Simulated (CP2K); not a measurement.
**PBE/SZV on CdSe: a test of settings**

Which settings matter? One reference run, then one change at a time; some changes are unwise on purpose.

Method: PBE/SZV, atoms fixed, no spin polarisation, in CP2K 2026.2.

## (1) The starting structure

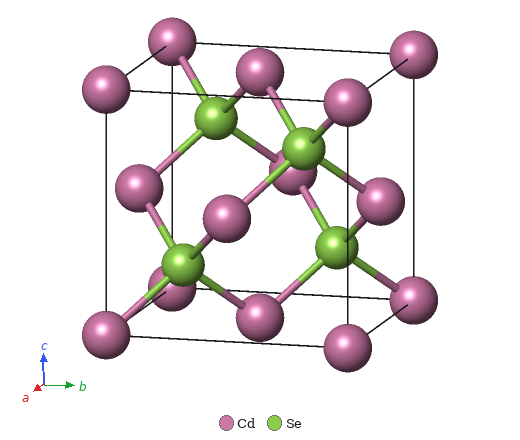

Start, viewed slightly off an axis; cadmium pink, selenium green. Atoms on the faces are drawn again on the opposite ones. The cell drawn here is the conventional one.

As a file:

```
CELL_PARAMETERS angstrom
4.33850 0.00000 0.00000
2.16925 3.75725 0.00000
2.16925 1.25242 3.54237
ATOMIC_POSITIONS crystal
Cd 0.00000 0.00000 0.00000
Se 0.25000 0.25000 0.25000
```

The structure type (zincblende) is imposed and need not be the compound's stable one.

## (2) The reference run

A small atomic basis brings errors of its own in gap and pressure, and the grid adds noise to the pressure.

File run.inp:

```
&GLOBAL
 PROJECT run
 RUN_TYPE ENERGY_FORCE
 PRINT_LEVEL LOW
&END GLOBAL
&FORCE_EVAL
 METHOD QS
 STRESS_TENSOR ANALYTICAL
 &DFT
  BASIS_SET_FILE_NAME BASIS_MOLOPT
  POTENTIAL_FILE_NAME GTH_POTENTIALS
  &QS
   EXTRAPOLATION USE_GUESS
  &END QS
  &MGRID
   CUTOFF 350
   REL_CUTOFF 50
  &END MGRID
  &XC
   &XC_FUNCTIONAL PBE
   &END XC_FUNCTIONAL
  &END XC
  &KPOINTS
   SCHEME MONKHORST-PACK 5 5 5
   SYMMETRY F
   FULL_GRID F
  &END KPOINTS
  &SCF
   ADDED_MOS 8
   EPS_SCF 1e-6
   MAX_SCF 80
   &DIAGONALIZATION
   &END DIAGONALIZATION
   &MIXING
    METHOD BROYDEN_MIXING
    ALPHA 0.3
   &END MIXING
   &SMEAR
    METHOD FERMI_DIRAC
    ELECTRONIC_TEMPERATURE [K] 232
   &END SMEAR
   &PRINT
    &ITERATION_INFO
    &END ITERATION_INFO
   &END PRINT
  &END SCF
  &PRINT
   &BAND_STRUCTURE
    FILE_NAME bands.bs
    ADDED_MOS 6
    &KPOINT_SET
     UNITS B_VECTOR
     SPECIAL_POINT 0.00000000 0.00000000 0.00000000
     NPOINTS 0
    &END KPOINT_SET
    &KPOINT_SET
     UNITS B_VECTOR
     SPECIAL_POINT -0.50000000 -0.50000000 0.00000000
     NPOINTS 0
    &END KPOINT_SET
    &KPOINT_SET
     UNITS B_VECTOR
     SPECIAL_POINT -0.37500000 -0.37500000 0.25000000
     NPOINTS 0
    &END KPOINT_SET
    &KPOINT_SET
     UNITS B_VECTOR
     SPECIAL_POINT -0.37500000 0.00000000 0.37500000
     NPOINTS 0
    &END KPOINT_SET
    &KPOINT_SET
     UNITS B_VECTOR
     SPECIAL_POINT 0.00000000 0.00000000 0.50000000
     NPOINTS 0
    &END KPOINT_SET
    &KPOINT_SET
     UNITS B_VECTOR
     SPECIAL_POINT -0.50000000 -0.25000000 0.25000000
     NPOINTS 0
    &END KPOINT_SET
   &END BAND_STRUCTURE
  &END PRINT
 &END DFT
 &SUBSYS
  &CELL
   A 4.33849745 0.00000000 0.00000000
   B 2.16924872 3.75724900 0.00000000
   C 2.16924872 1.25241633 3.54236833
  &END CELL
  &COORD
   SCALED
   Cd -0.00000000 0.00000000 0.00000000
   Se 0.25000000 0.25000000 0.25000000
  &END COORD
  &KIND Cd
   BASIS_SET SZV-MOLOPT-SR-GTH
   POTENTIAL GTH-PBE
  &END KIND
  &KIND Se
   BASIS_SET SZV-MOLOPT-SR-GTH
   POTENTIAL GTH-PBE
  &END KIND
 &END SUBSYS
 &PRINT
  &STRESS_TENSOR
  &END STRESS_TENSOR
  &FORCES
  &END FORCES
 &END PRINT
&END FORCE_EVAL
```

Run with:

```bash
cp2k.psmp -i run.inp
```

Output (excerpt; [...] marks lines left out):

```text
[...]
 CP2K| version string:                                       CP2K version 2026.2
[...]
                             - Atoms:                                          2
[...]
                             - Spherical basis functions:                     13
[...]
 Number of electrons:                                                         18
[...]
     1 NoMix/Diag. 0.30E+00    0.2     1.50930025       -55.5702463223 -5.56E+01
[...]
     9 Broy./Diag. 0.30E+00    0.3     0.00000004       -55.5271217185 -5.03E-06
  *** SCF run converged in     9 steps ***
[...]
  Overlap energy of the core charge distribution:               0.00000000124984
  Self energy of the core charge distribution:                -93.77011901959501
  Core Hamiltonian energy:                                     28.75902062775378
  Hartree energy:                                              18.21707813129734
  Exchange-correlation energy:                                 -8.73310145920920
  Electronic entropic energy:                                  -0.00000000000202
  Fermi energy:                                                 0.12161264039345
  Total energy:                                               -55.52712171850528
  Total energy (extrapolated to T->0):                        -55.52712171850427
[...]
 ENERGY| Total FORCE_EVAL ( QS ) energy [hartree]            -55.527119582270537
 FORCES| Atomic forces [hartree/bohr]
 FORCES|   Atom     x               y               z               |f|
 FORCES|      1 -1.21783038E-09 -3.86770658E-10 -2.82410386E-10   1.30860919E-09
 FORCES|      2  2.53775762E-09  1.14891676E-09  8.21320280E-10   2.90427107E-09
 FORCES| Sum     1.31992724E-09  7.62146100E-10  5.38909894E-10
 FORCES| Total atomic force                                       1.61663183E-09
 STRESS| Analytical stress tensor [bar]
 STRESS|                        x                   y                   z
 STRESS|      x        4.50477728159E+04  -8.68430567164E-02  -6.14073199137E-02
 STRESS|      y       -8.68430567164E-02   4.50478748431E+04  -3.59175844087E-02
 STRESS|      z       -6.14073199137E-02  -3.59175844087E-02   4.50479001928E+04
 STRESS| 1/3 Trace                                             4.50478492839E+04
 STRESS| Determinant                                           9.14159935984E+13
[...]
```

Wall time 3.2 s (2 threads of Arm Neoverse V1, shared host); peak memory 0.23 GiB.

Gap 0.79 eV; pressure 4.5 GPa.

## (3) Change: KPOINTS = 7x7x7

run.inp: that of step 2 with these lines changed.

```diff
@@ -23,3 +23,3 @@
   &KPOINTS
-   SCHEME MONKHORST-PACK 5 5 5
+   SCHEME MONKHORST-PACK 7 7 7
    SYMMETRY F
```

Run with:

```bash
cp2k.psmp -i run.inp
```

Output (excerpt; [...] marks lines left out):

```text
[...]
 CP2K| version string:                                       CP2K version 2026.2
[...]
                             - Atoms:                                          2
[...]
                             - Spherical basis functions:                     13
[...]
 Number of electrons:                                                         18
[...]
     1 NoMix/Diag. 0.30E+00    0.3     1.50534216       -55.5702463223 -5.56E+01
[...]
     9 Broy./Diag. 0.30E+00    0.4     0.00000004       -55.5274920203 -5.02E-06
  *** SCF run converged in     9 steps ***
[...]
  Overlap energy of the core charge distribution:               0.00000000124984
  Self energy of the core charge distribution:                -93.77011901959501
  Core Hamiltonian energy:                                     28.75645754796001
  Hartree energy:                                              18.21863111409819
  Exchange-correlation energy:                                 -8.73246166396677
  Electronic entropic energy:                                  -0.00000000000067
  Fermi energy:                                                 0.12117606979827
  Total energy:                                               -55.52749202025443
  Total energy (extrapolated to T->0):                        -55.52749202025409
[...]
 ENERGY| Total FORCE_EVAL ( QS ) energy [hartree]            -55.527489891204972
 FORCES| Atomic forces [hartree/bohr]
 FORCES|   Atom     x               y               z               |f|
 FORCES|      1 -1.21536161E-09 -3.84469259E-10 -2.80804954E-10   1.30528612E-09
 FORCES|      2  2.53188585E-09  1.14463881E-09  8.18320388E-10   2.89660011E-09
 FORCES| Sum     1.31652424E-09  7.60169547E-10  5.37515434E-10
 FORCES| Total atomic force                                       1.61245672E-09
 STRESS| Analytical stress tensor [bar]
 STRESS|                        x                   y                   z
 STRESS|      x        4.49031997390E+04  -8.68660643560E-02  -6.14235870837E-02
 STRESS|      y       -8.68660643560E-02   4.49033017962E+04  -3.59297974749E-02
 STRESS|      z       -6.14235870837E-02  -3.59297974749E-02   4.49033271543E+04
 STRESS| 1/3 Trace                                             4.49032762298E+04
 STRESS| Determinant                                           9.05386651815E+13
[...]
```

Wall time 4.4 s (2 threads of Arm Neoverse V1, shared host); peak memory 0.23 GiB.

Against the reference run the gap moves by +0.01 eV and the energy by -5.0 meV/atom.

## (4) Change: CUTOFF = 120

run.inp: that of step 3 with these lines changed.

```diff
@@ -15,3 +15,3 @@
   &MGRID
-   CUTOFF 350
+   CUTOFF 120
    REL_CUTOFF 50
@@ -23,3 +23,3 @@
   &KPOINTS
-   SCHEME MONKHORST-PACK 7 7 7
+   SCHEME MONKHORST-PACK 5 5 5
    SYMMETRY F
```

Run with:

```bash
cp2k.psmp -i run.inp
```

Output (excerpt; [...] marks lines left out):

```text
[...]
 CP2K| version string:                                       CP2K version 2026.2
[...]
                             - Atoms:                                          2
[...]
                             - Spherical basis functions:                     13
[...]
 Number of electrons:                                                         18
[...]
     1 NoMix/Diag. 0.30E+00    0.1     1.50955802       -55.5699534334 -5.56E+01
[...]
     9 Broy./Diag. 0.30E+00    0.2     0.00000004       -55.5268166559 -5.09E-06
  *** SCF run converged in     9 steps ***
[...]
  Overlap energy of the core charge distribution:               0.00000000124984
  Self energy of the core charge distribution:                -93.77011901959501
  Core Hamiltonian energy:                                     28.75931403104670
  Hartree energy:                                              18.21684427735519
  Exchange-correlation energy:                                 -8.73285594592662
  Electronic entropic energy:                                  -0.00000000000200
  Fermi energy:                                                 0.12169404547477
  Total energy:                                               -55.52681665587192
  Total energy (extrapolated to T->0):                        -55.52681665587092
[...]
 ENERGY| Total FORCE_EVAL ( QS ) energy [hartree]            -55.526814510727952
 FORCES| Atomic forces [hartree/bohr]
 FORCES|   Atom     x               y               z               |f|
 FORCES|      1 -1.99224647E-05 -1.15019282E-05 -8.13310027E-06   2.43997187E-05
 FORCES|      2  1.62460342E-04  9.37962082E-05  6.63239438E-05   1.98972252E-04
 FORCES| Sum     1.42537877E-04  8.22942801E-05  5.81908436E-05
 FORCES| Total atomic force                                       1.74572533E-04
 STRESS| Analytical stress tensor [bar]
 STRESS|                        x                   y                   z
 STRESS|      x        4.67322014257E+04   8.88443808931E+02   6.28224642830E+02
 STRESS|      y        8.88443808931E+02   4.57063165766E+04   3.62705207089E+02
 STRESS|      z        6.28224642830E+02   3.62705207089E+02   4.54498452188E+04
 STRESS| 1/3 Trace                                             4.59627877404E+04
 STRESS| Determinant                                           9.70192488720E+13
[...]
```

Wall time 2.6 s (2 threads of Arm Neoverse V1, shared host); peak memory 0.16 GiB.

Against the reference run the gap moves by 0.00 eV and the energy by +4.2 meV/atom.

## (5) Change: XC_FUNCTIONAL = OLYP

run.inp: that of step 4 with these lines changed.

```diff
@@ -15,3 +15,3 @@
   &MGRID
-   CUTOFF 120
+   CUTOFF 350
    REL_CUTOFF 50
@@ -19,3 +19,3 @@
   &XC
-   &XC_FUNCTIONAL PBE
+   &XC_FUNCTIONAL OLYP
    &END XC_FUNCTIONAL
```

Run with:

```bash
cp2k.psmp -i run.inp
```

Output (excerpt; [...] marks lines left out):

```text
[...]
 CP2K| version string:                                       CP2K version 2026.2
[...]
                             - Atoms:                                          2
[...]
                             - Spherical basis functions:                     13
[...]
 Number of electrons:                                                         18
[...]
     1 NoMix/Diag. 0.30E+00    0.2     1.54307180       -55.5810197446 -5.56E+01
[...]
     9 Broy./Diag. 0.30E+00    0.3     0.00000006       -55.5373572993 -9.41E-06
  *** SCF run converged in     9 steps ***
[...]
  Overlap energy of the core charge distribution:               0.00000000124984
  Self energy of the core charge distribution:                -93.77011901959501
  Core Hamiltonian energy:                                     28.81992689723591
  Hartree energy:                                              18.17039885252355
  Exchange-correlation energy:                                 -8.75756403070091
  Electronic entropic energy:                                  -0.00000000000003
  Fermi energy:                                                 0.12884939677817
  Total energy:                                               -55.53735729928667
  Total energy (extrapolated to T->0):                        -55.53735729928665
[...]
 ENERGY| Total FORCE_EVAL ( QS ) energy [hartree]            -55.537353661513933
 FORCES| Atomic forces [hartree/bohr]
 FORCES|   Atom     x               y               z               |f|
 FORCES|      1 -1.83363326E-09 -7.60159660E-10 -5.45937346E-10   2.05866491E-09
 FORCES|      2  7.46757502E-09  4.01307619E-09  2.84608063E-09   8.94257413E-09
 FORCES| Sum     5.63394176E-09  3.25291653E-09  2.30014328E-09
 FORCES| Total atomic force                                       6.90024817E-09
 STRESS| Analytical stress tensor [bar]
 STRESS|                        x                   y                   z
 STRESS|      x        5.59979752808E+04  -5.13137575290E-01  -3.62843068129E-01
 STRESS|      y       -5.13137575290E-01   5.59985695028E+04  -2.09925283262E-01
 STRESS|      z       -3.62843068129E-01  -2.09925283262E-01   5.59987178961E+04
 STRESS| 1/3 Trace                                             5.59984208932E+04
 STRESS| Determinant                                           1.75601144149E+14
[...]
```

Wall time 3.1 s (2 threads of Arm Neoverse V1, shared host); peak memory 0.23 GiB.

Totals of another method or basis aren't compared here.

## (6) Change: KPOINTS = 3x3x3

run.inp: that of step 5 with these lines changed.

```diff
@@ -19,3 +19,3 @@
   &XC
-   &XC_FUNCTIONAL OLYP
+   &XC_FUNCTIONAL PBE
    &END XC_FUNCTIONAL
@@ -23,3 +23,3 @@
   &KPOINTS
-   SCHEME MONKHORST-PACK 5 5 5
+   SCHEME MONKHORST-PACK 3 3 3
    SYMMETRY F
```

Run with:

```bash
cp2k.psmp -i run.inp
```

Output (excerpt; [...] marks lines left out):

```text
[...]
 CP2K| version string:                                       CP2K version 2026.2
[...]
                             - Atoms:                                          2
[...]
                             - Spherical basis functions:                     13
[...]
 Number of electrons:                                                         18
[...]
     1 NoMix/Diag. 0.30E+00    0.1     1.54512170       -55.5702463223 -5.56E+01
[...]
     9 Broy./Diag. 0.30E+00    0.2     0.00000004       -55.5205760668 -5.47E-06
  *** SCF run converged in     9 steps ***
[...]
  Overlap energy of the core charge distribution:               0.00000000124984
  Self energy of the core charge distribution:                -93.77011901959501
  Core Hamiltonian energy:                                     28.78816410443886
  Hartree energy:                                              18.20108614220368
  Exchange-correlation energy:                                 -8.73970729505598
  Electronic entropic energy:                                  -0.00000000003653
  Fermi energy:                                                 0.12357736594452
  Total energy:                                               -55.52057606679515
  Total energy (extrapolated to T->0):                        -55.52057606677689
[...]
 ENERGY| Total FORCE_EVAL ( QS ) energy [hartree]            -55.520574072324976
 FORCES| Atomic forces [hartree/bohr]
 FORCES|   Atom     x               y               z               |f|
 FORCES|      1 -1.25749141E-09 -4.15246577E-10 -3.02391506E-10   1.35836482E-09
 FORCES|      2  2.65393332E-09  1.22153279E-09  8.72509246E-10   3.04906163E-09
 FORCES| Sum     1.39644192E-09  8.06286218E-10  5.70117740E-10
 FORCES| Total atomic force                                       1.71031626E-09
 STRESS| Analytical stress tensor [bar]
 STRESS|                        x                   y                   z
 STRESS|      x        5.03817065088E+04  -8.63112953819E-02  -6.10313173708E-02
 STRESS|      y       -8.63112953819E-02   5.03818079011E+04  -3.56823975713E-02
 STRESS|      z       -6.10313173708E-02  -3.56823975713E-02   5.03818330853E+04
 STRESS| 1/3 Trace                                             5.03817824984E+04
 STRESS| Determinant                                           1.27885288066E+14
[...]
```

It took 2.7 s on 2 threads of Arm Neoverse V1, shared host; peak memory 0.23 GiB.

Against the reference run the gap moves by -0.06 eV and the energy by +89.1 meV/atom.

## (7) Change: CUTOFF = 1000

run.inp: that of step 6 with these lines changed.

```diff
@@ -15,3 +15,3 @@
   &MGRID
-   CUTOFF 350
+   CUTOFF 1000
    REL_CUTOFF 50
@@ -23,3 +23,3 @@
   &KPOINTS
-   SCHEME MONKHORST-PACK 3 3 3
+   SCHEME MONKHORST-PACK 5 5 5
    SYMMETRY F
```

Run with:

```bash
cp2k.psmp -i run.inp
```

Output (excerpt; [...] marks lines left out):

```text
[...]
 CP2K| version string:                                       CP2K version 2026.2
[...]
                             - Atoms:                                          2
[...]
                             - Spherical basis functions:                     13
[...]
 Number of electrons:                                                         18
[...]
     1 NoMix/Diag. 0.30E+00    0.4     1.50929943       -55.5702463867 -5.56E+01
[...]
     9 Broy./Diag. 0.30E+00    0.5     0.00000004       -55.5271220891 -5.11E-06
  *** SCF run converged in     9 steps ***
[...]
  Overlap energy of the core charge distribution:               0.00000000124984
  Self energy of the core charge distribution:                -93.77011901959501
  Core Hamiltonian energy:                                     28.75902008680023
  Hartree energy:                                              18.21707861148740
  Exchange-correlation energy:                                 -8.73310176900329
  Electronic entropic energy:                                  -0.00000000000202
  Fermi energy:                                                 0.12161261998135
  Total energy:                                               -55.52712208906286
  Total energy (extrapolated to T->0):                        -55.52712208906186
[...]
 ENERGY| Total FORCE_EVAL ( QS ) energy [hartree]            -55.527119943882312
 FORCES| Atomic forces [hartree/bohr]
 FORCES|   Atom     x               y               z               |f|
 FORCES|      1 -6.90234188E-09 -3.66872660E-09 -2.60310748E-09   8.23881344E-09
 FORCES|      2 -5.81029922E-09 -3.67087275E-09 -2.58677916E-09   7.34345356E-09
 FORCES| Sum    -1.27126411E-08 -7.33959935E-09 -5.18988665E-09
 FORCES| Total atomic force                                       1.55697105E-08
 STRESS| Analytical stress tensor [bar]
 STRESS|                        x                   y                   z
 STRESS|      x        4.50523811884E+04  -7.46916225551E-01  -5.28149536272E-01
 STRESS|      y       -7.46916225551E-01   4.50532454023E+04  -3.05391284056E-01
 STRESS|      z       -5.28149536272E-01  -3.05391284056E-01   4.50534612986E+04
 STRESS| 1/3 Trace                                             4.50530292964E+04
 STRESS| Determinant                                           9.14475327028E+13
[...]
```

It took 5.9 s on 2 threads of Arm Neoverse V1, shared host; peak memory 0.53 GiB.

Against the reference run the gap moves by 0.00 eV and the energy by 0.0 meV/atom.

## (8) Change: MAX_SCF = 4

run.inp: that of step 7 with these lines changed.

```diff
@@ -15,3 +15,3 @@
   &MGRID
-   CUTOFF 1000
+   CUTOFF 350
    REL_CUTOFF 50
@@ -30,3 +30,3 @@
    EPS_SCF 1e-6
-   MAX_SCF 80
+   MAX_SCF 4
    &DIAGONALIZATION
```

Run with:

```bash
cp2k.psmp -i run.inp
```

Output:

```text
[... start of the log left out ...]
 * /| |                                                                        *
 *******************************************************************************

 ===== Routine Calling Stack =====

            4 scf_env_do_scf
            3 qs_energies
            2 qs_forces
            1 CP2K

Program received signal SIGABRT: Process abort signal.

Backtrace for this error:
#0  0x5db3c4b5f957 in ???
#1  0x5db3e5414cac in __pthread_kill_implementation
#2  0x5db3e53bbfb7 in raise
#3  0x5db3e53a5d37 in abort
#4  0x5db3c5232d83 in ???
#5  0x5db3c5234297 in ???
#6  0x5db3c61099ab in ???
#7  0x5db3c6113c7b in ???
#8  0x5db3c5f8555b in ???
#9  0x5db3c4e14d13 in ???
#10  0x5db3c4c0a0cf in ???
#11  0x5db3c54e745f in ???
#12  0x5db3c54e9d0b in ???
#13  0x5db3c4c00db3 in ???
#14  0x5db3c4bfef13 in ???
#15  0x5db3e53a6573 in __libc_start_call_main
#16  0x5db3e53a6657 in __libc_start_main_impl
#17  0x5db3c4bff06f in ???
#18  0xffffffffffffffff in ???
```

It took 1.6 s on 2 threads of Arm Neoverse V1, shared host; peak memory 0.22 GiB.

The run did not converge: «SCF run NOT converged».

## (9) Results

| change | ends | gap (eV) | energy (meV/atom) | pressure (GPa) | time |
| --- | --- | --- | --- | --- | --- |
| none | converged | 0.79 | 0 | 4.5 | 3.2 s |
| KPOINTS = 7x7x7 | converged | +0.01 | -5.0 | 0.0 | 4.4 s |
| CUTOFF = 120 | converged | 0.00 | +4.2 | +0.1 | 2.6 s |
| XC_FUNCTIONAL = OLYP | converged | +0.28 | – | +1.1 | 3.1 s |
| KPOINTS = 3x3x3 | converged | -0.06 | +89.1 | +0.5 | 2.7 s |
| CUTOFF = 1000 | converged | 0.00 | 0.0 | 0.0 | 5.9 s |
| MAX_SCF = 4 | not converged | – | – | – | 1.6 s |

The first row holds values, the others changes from it. Keys are the program's: temperature in eV (tblite) or K (CP2K), cutoffs in Ry, CUTOFP in Å. Among the numerical settings, KPOINTS = 3x3x3 moves the energy most (+89.1 meV/atom). 1 of the 6 changes gave no result. The changed runs test settings; they are no properties of the crystal.
